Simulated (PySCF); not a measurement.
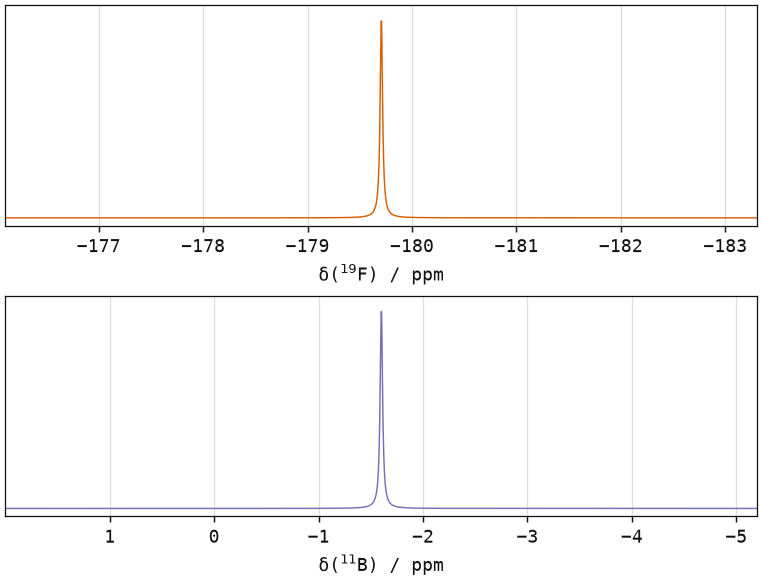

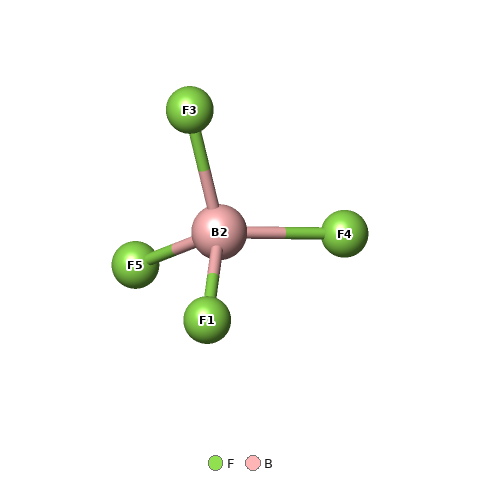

Spectrum and numbered structure of BF₄⁻, SMILES F[B-](F)(F)F. GIAO shifts, WP04/pcSseg-2 (IEF-PCM chloroform) in PySCF 2.14.0, at a PBE0-D3(BJ)/def2-TZVP geometry (no frequency check), against CFCl₃ for ¹⁹F and BF₃.OEt₂ for ¹¹B computed at the same level (¹⁹F: this reference is a hard case for the method, so all values can be off together by tens of ppm, and differences between signals are safer). fully decoupled, line heights follow the number of nuclei, widths are arbitrary (no quadrupolar broadening); values of one conformer, averaged over methyl-type rotors and exact or near symmetry.

### Where does the ¹⁹F line lie?

At −179.7 ppm (F1, F3, F4 and F5).

### Where does the ¹¹B line lie?

At −1.6 ppm (B2).

Known limits of this run: an anion in a basis that has no diffuse functions.

Timing: the WP04/pcSseg-2 NMR shielding run behind this (5 atoms in its input) took 8.3 s (wall time) on one thread of Arm Neoverse V1, with a peak memory of 0.73 GiB. The host was shared with other jobs, which can slow a run.
